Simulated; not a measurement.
# Single-point calculation, with input and output: GdBr2

System: GdBr2 (I4/mmm, 3 atoms in the cell).
Method: DFT, PBE, plane waves, PAW, spin-polarised.

The structure was made by a generator, so it may or may not be a known phase. Figures and captions count atoms from 1; the log counts them from 0 in places.

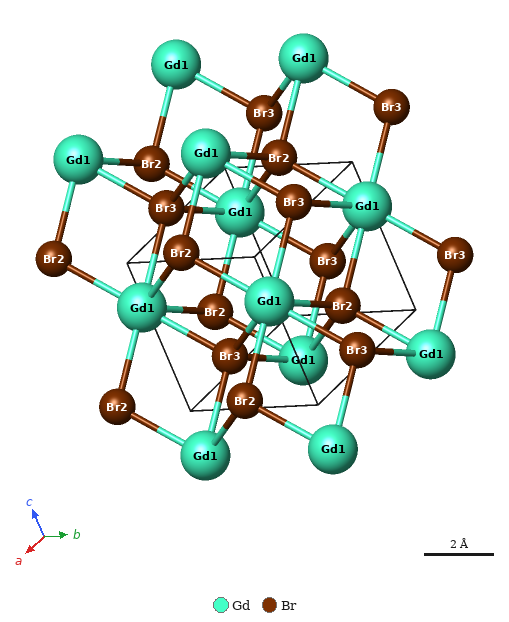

Figure 1. The structure as given in the input (ball-and-stick view of the cell of the calculation, repeated 2 × 2 × 2, seen at an oblique angle; atoms are numbered from 1 in the order of the input). An atom can appear more than once, as a periodic image. Near neighbours in the periodic cell (some may lie outside the picture): Gd has 8 Br at 3.12 Å; Br has 4 Gd at 3.12 Å.

The input:
```yaml
crystal:
  lattice:
    - [-2.5526836784, 2.5526836784, 3.596475046]
    - [2.5526836784, -2.5526836784, 3.596475046]
    - [2.5526836784, 2.5526836784, -3.596475046]
  atoms:
    - { symbol: Gd, position: [0.5, 0.5, 0.0], spin: 7.39 }
    - { symbol: Br, position: [0.75, 0.25, 0.5] }
    - { symbol: Br, position: [0.25, 0.75, 0.5] }
kpoints:
  mp_grid: { grid: [12, 12, 12] }
hamiltonian:
  xc: pbe
scf:
  occupations: { method: gaussian, width: 0.1 }
  mixing: { algorithm: broyden, beta: 0.9 }
output:
  forces: true
  eigenvalues: true
  stress: true
magnetization:
  spin_polarized: true
accuracy: low
```

Machine: 1 thread of Intel Xeon (Granite Rapids), 12 GiB of memory available, shared host.

Launch command:
```bash
dft run input.yaml --threads 1 --pin off --max-ram 2560MiB --backend cpu --events-out ev --progress --plain --runs-dir out
```

The program's output:
```
Engine: dft, x86_64-unknown-linux-gnu
Pseudopotentials: kind: paw
Pseudopotential: Gd, paw, valence charge 18, recommended cutoff 420 eV (normal), Gd.paw
Pseudopotential: Br, paw, valence charge 7, recommended cutoff 420 eV (normal), Br.paw
Functional definition: PBE
  parameter kappa = 0.804
  parameter beta = 0.06672455060314922
  exchange = pbe_x(kappa = kappa, mu = beta*pi^2/3)
  correlation = pbe_c(beta = beta)
Crystal: 3 atoms, lattice volume = 93.741 Å³
Basis set: ecut = 420 eV, 1837 PW (Γ), exchange–correlation on 72×72×72 points (8 copies of the dense FFT grid, shifted against one another)
Bands: 24, of which v1, the nominal top of the filled ones, is band 16 counted from 1 (15 counted from 0)
Symmetry: 16 space group operations
Space group: I4/mmm (ITA 139), of the structure as read, at distance tolerance 4.5e-5 Å
Magnetic group: BNS 139.531 (UNI 1191), of the structure as read, at distance tolerance 4.5e-5 Å
k-points: 163 of 1728
Non-local potential: Gd, projectors of the file, l = 0: 3, l = 1: 2, l = 2: 2, l = 3: 3
Non-local potential: Br, projectors of the file, l = 0: 2, l = 1: 2, l = 2: 2
PAW form: soft (Blöchl's): semilocal exchange-correlation on the pseudo side does not see the compensation charge
PAW one-centre angular grid: Gd, 590 points (default); XC on 64 Gauss nodes
PAW one-centre angular grid: Br, 110 points (default); XC on 64 Gauss nodes
Initial density: superposition of atomic densities (chi_scale 0.1, normalization cell, long waves kept (reshape's long-wave potential 0.00 eV rms))
Starting moments: Σ|m| = 7.39 μB on 1 of 3 sites
Initial wavefunctions: pseudopotential atomic-orbital guess
Functional: x = pbe(κ = 0.804, μ = 0.2195149727645171), c = pbe(β = 0.06672455060314922)
SCF iter   1: F=—  HF=-14905.460510 eV  |F-HF|=—  |Δ(HF+E_count)|=         —  Δρ=3.66e-2 (↑3.66e-2 ↓3.66e-2)  dr2=9.81e0  dr2_m=1.40e-2  M=6.834 μB ∫|m|=7.105 μB  β_m=1.00  ethr=3.10e-3  ⟨swp⟩=6.0  Hψ=31780  notcnv=0
Mixer restart at iter 1: flushing history
preconditioner: auto → Kerker (q_TF=auto, 2.281 Å⁻¹)  [metal: Δε(μ)=0.003 eV  Ē_g=6.902 eV  σ=0.100 eV  W_gap=0.02  n_scr=14 (ndim 8)  ℏωp=18.8 eV  f_vac=0.038  D(μ)=17.82/eV (n_scr^D=330)]
spin=Collinear: Kerker preconditioning applied to the charge; magnetization (m = ρ↑ − ρ↓) channel mixes plain (no charge-response kernel on spin).
SCF iter   2: F=—  HF=-14905.061595 eV  |F-HF|=—  |Δ(HF+E_count)|=   3.99e-1  Δρ=3.17e-2 (↑3.17e-2 ↓1.47e-2)  dr2=1.23e0  dr2_m=7.40e-2  M=7.031 μB ∫|m|=7.074 μB  β_m=1.00  ethr=3.10e-3  ⟨swp⟩=4.9  Hψ=23617  notcnv=0  defer=101  κ⁻¹=1.0e0(r=1)
SCF iter   3: F=—  HF=-14904.599594 eV  |F-HF|=—  |Δ(HF+E_count)|=   4.62e-1  Δρ=2.77e-2 (↑2.77e-2 ↓2.22e-2)  dr2=2.24e0  dr2_m=2.61e-2  M=6.615 μB ∫|m|=6.755 μB  β_m=1.00  ethr=3.10e-3  ⟨swp⟩=3.8  Hψ=23904  notcnv=1  defer=148  κ⁻¹=5.0e-2(r=2)
SCF iter   4: F=—  HF=-14903.258827 eV  |F-HF|=—  |Δ(HF+E_count)|=    1.34e0  Δρ=6.03e-3 (↑6.03e-3 ↓2.90e-3)  dr2=1.05e-1  dr2_m=7.56e-3  M=6.807 μB ∫|m|=6.886 μB  β_m=1.00  ethr=3.10e-3  ⟨swp⟩=3.6  Hψ=20343  notcnv=1  defer=142  κ⁻¹=2.9e-3(r=3)
SCF iter   5: F=—  HF=-14903.258325 eV  |F-HF|=—  |Δ(HF+E_count)|=         —  Δρ=9.55e-3 (↑4.83e-3 ↓9.55e-3)  dr2=7.84e-2  dr2_m=1.52e-2  M=6.904 μB ∫|m|=6.963 μB  β_m=1.00  ethr=3.28e-4  ⟨swp⟩=3.3  Hψ=18685  notcnv=0  defer=143
Mixer restart at iter 5: flushing history
SCF iter   6: F=—  HF=-14903.323401 eV  |F-HF|=—  |Δ(HF+E_count)|=   6.51e-2  Δρ=6.71e-3 (↑6.71e-3 ↓2.57e-3)  dr2=6.19e-2  dr2_m=4.72e-3  M=6.902 μB ∫|m|=6.975 μB  β_m=1.00  ethr=1.56e-4  ⟨swp⟩=3.6  Hψ=21101  notcnv=0  defer=162
SCF iter   7: F=—  HF=-14903.370067 eV  |F-HF|=—  |Δ(HF+E_count)|=   4.67e-2  Δρ=9.45e-3 (↑9.45e-3 ↓6.86e-3)  dr2=1.98e-1  dr2_m=2.38e-3  M=7.001 μB ∫|m|=7.057 μB  β_m=1.00  ethr=1.56e-4  ⟨swp⟩=4.0  Hψ=22924  notcnv=0  defer=212  κ⁻¹=1.0e0(r=1)
SCF iter   8: F=—  HF=-14903.251434 eV  |F-HF|=—  |Δ(HF+E_count)|=   1.19e-1  Δρ=1.75e-3 (↑8.53e-4 ↓1.75e-3)  dr2=5.06e-3  dr2_m=3.63e-4  M=6.974 μB ∫|m|=7.041 μB  β_m=1.00  ethr=1.56e-4  ⟨swp⟩=3.0  Hψ=19284  notcnv=0  defer=218  κ⁻¹=3.8e-4(r=2)
SCF iter   9: F=—  HF=-14903.255584 eV  |F-HF|=—  |Δ(HF+E_count)|=   4.15e-3  Δρ=3.28e-4 (↑2.60e-4 ↓3.28e-4)  dr2=2.19e-4  dr2_m=1.51e-5  M=7.012 μB ∫|m|=7.083 μB  β_m=1.00  ethr=1.58e-5  ⟨swp⟩=2.0  Hψ=15485  notcnv=0  defer=219  κ⁻¹=1.4e-4(r=3)
SCF iter  10: F=—  HF=-14903.256186 eV  |F-HF|=—  |Δ(HF+E_count)|=   6.02e-4  Δρ=5.51e-4 (↑3.22e-4 ↓5.51e-4)  dr2=5.64e-4  dr2_m=2.17e-5  M=7.024 μB ∫|m|=7.095 μB  β_m=1.00  ethr=6.86e-7  ⟨swp⟩=2.0  Hψ=14194  notcnv=0  defer=217  κ⁻¹=1.1e-4(r=4)
SCF iter  11: F=—  HF=-14903.256416 eV  |F-HF|=—  |Δ(HF+E_count)|=   2.30e-4  Δρ=3.61e-4 (↑2.05e-4 ↓3.61e-4)  dr2=2.48e-4  dr2_m=9.52e-6  M=7.032 μB ∫|m|=7.103 μB  β_m=1.00  ethr=6.86e-7  ⟨swp⟩=2.0  Hψ=13566  notcnv=0  defer=217  κ⁻¹=1.9e-6(r=5)
SCF iter  12: F=—  HF=-14903.256464 eV  |F-HF|=—  |Δ(HF+E_count)|=   4.76e-5  Δρ=1.37e-4 (↑7.86e-5 ↓1.37e-4)  dr2=3.64e-5  dr2_m=1.39e-6  M=7.037 μB ∫|m|=7.109 μB  β_m=1.00  ethr=6.86e-7  ⟨swp⟩=2.0  Hψ=13583  notcnv=0  defer=217  κ⁻¹=3.6e-7(r=6)
SCF iter  13: F=—  HF=-14903.256482 eV  |F-HF|=—  |Δ(HF+E_count)|=   1.80e-5  Δρ=8.41e-5 (↑4.11e-5 ↓8.41e-5)  dr2=1.20e-5  dr2_m=6.27e-7  M=7.040 μB ∫|m|=7.112 μB  β_m=1.00  ethr=1.14e-7  ⟨swp⟩=2.0  Hψ=13491  notcnv=0  defer=217  κ⁻¹=1.1e-7(r=7)
SCF iter  14: F=—  HF=-14903.256486 eV  |F-HF|=—  |Δ(HF+E_count)|=   4.39e-6  Δρ=4.17e-5 (↑2.21e-5 ↓4.17e-5)  dr2=3.20e-6  dr2_m=1.36e-7  M=7.041 μB ∫|m|=7.113 μB  β_m=1.00  ethr=3.75e-8  ⟨swp⟩=2.0  Hψ=13548  notcnv=0  defer=217  κ⁻¹=3.5e-8(r=8)
SCF iter  15: F=—  HF=-14903.303728 eV  |F-HF|=—  |Δ(HF+E_count)|=         —  Δρ=1.05e-2 (↑8.56e-5 ↓1.05e-2)  dr2=1.62e-2  dr2_m=2.36e-2  M=7.052 μB ∫|m|=7.123 μB  β_m=1.00  ethr=9.99e-9  ⟨swp⟩=2.0  Hψ=13611  notcnv=0  defer=217
Mixer restart at iter 15: flushing history
SCF iter  16: F=—  HF=-14903.241734 eV  |F-HF|=—  |Δ(HF+E_count)|=   6.20e-2  Δρ=9.61e-4 (↑9.61e-4 ↓8.96e-4)  dr2=6.49e-4  dr2_m=5.57e-4  M=7.058 μB ∫|m|=7.129 μB  β_m=1.00  ethr=1.56e-4  ⟨swp⟩=2.0  Hψ=12164  notcnv=0  defer=214
SCF iter  17: F=—  HF=-14903.242823 eV  |F-HF|=—  |Δ(HF+E_count)|=         —  Δρ=7.28e-4 (↑6.36e-4 ↓7.28e-4)  dr2=1.01e-3  dr2_m=1.49e-4  M=7.067 μB ∫|m|=7.138 μB  β_m=1.00  ethr=2.03e-6  ⟨swp⟩=2.0  Hψ=15681  notcnv=0  defer=215
Mixer restart at iter 17: flushing history
SCF iter  18: F=—  HF=-14903.244052 eV  |F-HF|=—  |Δ(HF+E_count)|=         —  Δρ=7.06e-4 (↑7.06e-4 ↓5.09e-4)  dr2=7.84e-4  dr2_m=9.59e-5  M=7.065 μB ∫|m|=7.137 μB  ethr=2.03e-6  ⟨swp⟩=2.0  Hψ=14398  notcnv=0  defer=213
Mixer restart at iter 18: flushing history
SCF iter  19: F=—  HF=-14903.256487 eV  |F-HF|=—  |Δ(HF+E_count)|=         —  Δρ=1.35e-5 (↑3.38e-6 ↓1.35e-5)  dr2=1.01e-7  dr2_m=5.24e-8  M=7.042 μB ∫|m|=7.114 μB  β_m=1.00  ethr=9.99e-9  ⟨swp⟩=5.6  Hψ=24051  notcnv=0  defer=124
SCF iter  20: F=—  HF=-14903.256487 eV  |F-HF|=—  |Δ(HF+E_count)|=   2.05e-8  Δρ=4.65e-6 (↑3.88e-6 ↓4.65e-6)  dr2=5.13e-8  dr2_m=1.04e-9  M=7.042 μB ∫|m|=7.114 μB  β_m=1.00  ethr=3.17e-10  ⟨swp⟩=2.0  Hψ=16138  notcnv=0  defer=125  κ⁻¹=1.0e0(r=1)
SCF iter  21: F=—  HF=-14903.383271 eV  |F-HF|=—  |Δ(HF+E_count)|=         —  Δρ=9.96e-3 (↑8.75e-5 ↓9.96e-3)  dr2=1.33e-2  dr2_m=2.14e-2  M=7.033 μB ∫|m|=7.104 μB  β_m=1.00  ethr=1.60e-10  ⟨swp⟩=2.0  Hψ=13550  notcnv=0  defer=125
Mixer restart at iter 21: flushing history
SCF iter  22: F=—  HF=-14903.241697 eV  |F-HF|=—  |Δ(HF+E_count)|=   1.42e-1  Δρ=8.35e-4 (↑8.35e-4 ↓6.87e-4)  dr2=6.56e-4  dr2_m=2.41e-4  M=7.029 μB ∫|m|=7.101 μB  β_m=1.00  ethr=1.56e-4  ⟨swp⟩=2.0  Hψ=12253  notcnv=0  defer=214
SCF iter  23: F=—  HF=-14903.242481 eV  |F-HF|=—  |Δ(HF+E_count)|=   7.83e-4  Δρ=7.92e-4 (↑7.92e-4 ↓6.45e-4)  dr2=1.67e-3  dr2_m=4.27e-5  M=7.036 μB ∫|m|=7.107 μB  β_m=1.00  ethr=2.05e-6  ⟨swp⟩=2.0  Hψ=15727  notcnv=0  defer=225  κ⁻¹=1.0e0(r=1)
SCF iter  24: F=—  HF=-14903.241738 eV  |F-HF|=—  |Δ(HF+E_count)|=   7.43e-4  Δρ=2.88e-4 (↑2.88e-4 ↓2.60e-4)  dr2=2.04e-4  dr2_m=2.89e-5  M=7.034 μB ∫|m|=7.105 μB  β_m=1.00  ethr=2.05e-6  ⟨swp⟩=2.0  Hψ=14268  notcnv=0  defer=232  κ⁻¹=1.8e-2(r=2)
SCF iter  25: F=—  HF=-14903.241879 eV  |F-HF|=—  |Δ(HF+E_count)|=         —  Δρ=1.30e-4 (↑1.30e-4 ↓1.14e-4)  dr2=7.03e-5  dr2_m=2.08e-6  M=7.036 μB ∫|m|=7.107 μB  ethr=6.36e-7  ⟨swp⟩=2.1  Hψ=13202  notcnv=0  defer=233
Mixer restart at iter 25: flushing history
SCF iter  26: F=—  HF=-14903.256487 eV  |F-HF|=—  |Δ(HF+E_count)|=         —  Δρ=3.67e-6 (↑3.67e-6 ↓1.09e-6)  dr2=8.41e-9  dr2_m=4.10e-9  M=7.042 μB ∫|m|=7.114 μB  β_m=1.00  ethr=1.60e-10  ⟨swp⟩=5.5  Hψ=31348  notcnv=0  defer=121
SCF iter  27: F=—  HF=-14903.256487 eV  |F-HF|=—  |Δ(HF+E_count)|=   2.33e-9  Δρ=3.54e-6 (↑3.49e-6 ↓3.54e-6)  dr2=3.83e-8  dr2_m=2.96e-10  M=7.043 μB ∫|m|=7.115 μB  β_m=1.00  ethr=2.63e-11  ⟨swp⟩=2.2  Hψ=16331  notcnv=0  defer=122  κ⁻¹=1.0e0(r=1)
SCF iter  28: F=—  HF=-14903.256487 eV  |F-HF|=—  |Δ(HF+E_count)|=   1.23e-8  Δρ=1.65e-6 (↑6.94e-7 ↓1.65e-6)  dr2=4.92e-9  dr2_m=2.89e-10  M=7.043 μB ∫|m|=7.115 μB  β_m=1.00  ethr=2.63e-11  ⟨swp⟩=2.0  Hψ=13551  notcnv=0  defer=122  κ⁻¹=3.1e-3(r=2)
SCF iter  29: F=—  HF=-14903.256487 eV  |F-HF|=—  |Δ(HF+E_count)|=   6.78e-9  Δρ=1.42e-6 (↑8.84e-7 ↓1.42e-6)  dr2=4.62e-9  dr2_m=1.20e-10  M=7.043 μB ∫|m|=7.115 μB  β_m=1.00  ethr=1.54e-11  ⟨swp⟩=2.0  Hψ=13095  notcnv=0  defer=122  κ⁻¹=9.2e-4(r=3)
SCF iter  30: F=-14903.256487 eV  HF=-14903.256487 eV  |F-HF|=9.32e-8  |Δ(HF+E_count)|=   4.33e-9  Δρ=1.02e-5 (↑2.02e-6 ↓1.02e-5)  dr2=8.68e-8  dr2_m=2.34e-8  M=7.043 μB ∫|m|=7.115 μB  ethr=1.44e-11  ⟨swp⟩=3.8  Hψ=25638  notcnv=0
SCF 1 converged in 30 iterations: F = -14903.256487 eV  dr2 = 8.68e-8
  greatest PAW one-centre occupation: 0.999 electrons in one spin orbital (limit 2), on the Gd atom at site 0 (counted from 0), in its partial waves of l = 0
this state was not tested for a lower state beside it, because the mixer in use, unlike msr1, does not test its closes by its own steps (another_mixer; see scf.mixing.algorithm and scf.lower_state_search)
SCF converged after 30 iterations
Magnetization: 7.0428 μB (19.5214 up, 12.4786 down)
Absolute magnetization: 7.1146 μB (∫|ρ↑−ρ↓|, with the PAW one-centre terms)
Spin contamination: 0.0118 ħ² per cell (⟨S²⟩ above its minimum at these occupations)
Per-site moments (μB) at R_I (Å): [(6.7181059120482365, 1.2880210712891103), (-0.004600665066653445, 1.2880210712891103), (-0.004600665066653419, 1.2880210712891103)]
Free energy (F): -14903.256487 eV
Harris-Foulkes:  -14903.256487 eV  (|F-HF|=9.32e-8)
Internal energy: -14903.217076 eV  (E = F + TS)
E sigma→0 (E₀):  -14903.236781 eV
Entropy (-TS):   -0.039411 eV (-13.137 meV/atom)
Fermi energy:    9.229408 eV
--- Per-component energies (eV) ---
  E_band       = -100.863496
  E_kinetic    = 658.362576
  E_local      = -3106.830446  (includes V_loc(G=0)·N_el)
  E_nonlocal   = 454.218721
  E_hartree    = 1244.959436
  E_xc         = -756.938343
  E_vxc        = -453.385361  (∫ρ·V_xc dr)
  E_paw        = -10955.003849  (= ΣΔE_a)
  E_vpaw       = -143.167017  (= ΣTr[D̂ρ^β])
  E_aug_tail   = -0.000000  (compensation charges beyond the density's cutoff)
  E_ewald      = -2441.985171
  E_smearing   = -0.039411  (= −TS)
  E_closure    = 0.000000  (closes the sum)
  Σ components = -14903.256487   (vs F -14903.256487, Δ=0.00e0)
--- Forces (eV/Å), atoms counted from 1 ---
  atom   1  Gd     0.00000000     0.00000000     0.00000000
  atom   2  Br     0.00000000     0.00000000    -0.00000000
  atom   3  Br    -0.00000000     0.00000000     0.00000000
  max |Σ_I F_I| component: 3.04e-18 eV/Å
--- Stress (GPa, compression-positive) ---
        0.000183      -0.000000       0.000000
       -0.000000       0.000183       0.000000
        0.000000      -0.000000       0.002320
  P = ⅓ Tr σ = 0.0009 GPa (0.009 kbar)
--- Band table (eV; the first three rows and the last of 326) ---
  k-point 0 ↑: bands = ["-36.8370", "-14.5349", "-14.5349", "-14.5190", "-8.7544", "-7.7967", "2.3675", "2.4035", "2.4035", "4.2396", "4.2423", "4.2423", "4.6598", "4.6598", "4.7358", "5.0394", "5.0469", "5.0469", "5.1685", "8.8554", "8.9316", "8.9949", "12.2291", "12.2541"]
  k-point 1 ↑: bands = ["-36.8369", "-14.5397", "-14.5357", "-14.5198", "-8.7225", "-7.8203", "2.3770", "2.4129", "2.5305", "4.0467", "4.2523", "4.2547", "4.6575", "4.6616", "4.7407", "4.9124", "5.0281", "5.0352", "5.1699", "8.9731", "8.9957", "9.2521", "11.6583", "11.7194"]
  k-point 2 ↑: bands = ["-36.8368", "-14.5527", "-14.5381", "-14.5222", "-8.6340", "-7.8834", "2.4065", "2.4417", "2.8918", "3.4590", "4.2859", "4.2867", "4.6517", "4.6665", "4.7590", "4.7815", "4.9894", "4.9965", "5.1743", "9.0292", "9.1459", "9.9739", "11.2200", "11.2919"]
  k-point 162 ↓: bands = ["-33.8347", "-12.3925", "-12.3140", "-12.3140", "-8.1468", "-8.1410", "1.7126", "2.7279", "2.7279", "4.5034", "4.5034", "5.0233", "9.1505", "9.3278", "9.4818", "9.4818", "9.5217", "9.7075", "9.7075", "9.7838", "10.8297", "11.1827", "11.7502", "11.7502"]
```

Summary:

- outcome: converged
- space group (tolerance 0.01 Å): I4/mmm (139)
- electrons treated: 32
- free energy: −14903.2565 eV
- Fermi energy: 9.229 eV
- gap on the k-point mesh: none (metallic)
- net moment of the cell: 7.04 μB
- integrated absolute moment: 7.11 μB
- pressure: 0.00 GPa
- largest force (length of the vector): under 0.001 eV/Å
- wall time: 64 s
- peak memory: 1 GiB

Settings chosen away from the usual ones: accuracy set to low; scf.mixing.algorithm set to broyden; scf.mixing.beta set to 0.9; basis.ecutwfc removed. These settings are looser than, or depart from, a standard set-up, so the numbers are not reference values for this system. The program warns: the state was not tested for a lower one. The input asks for low accuracy.
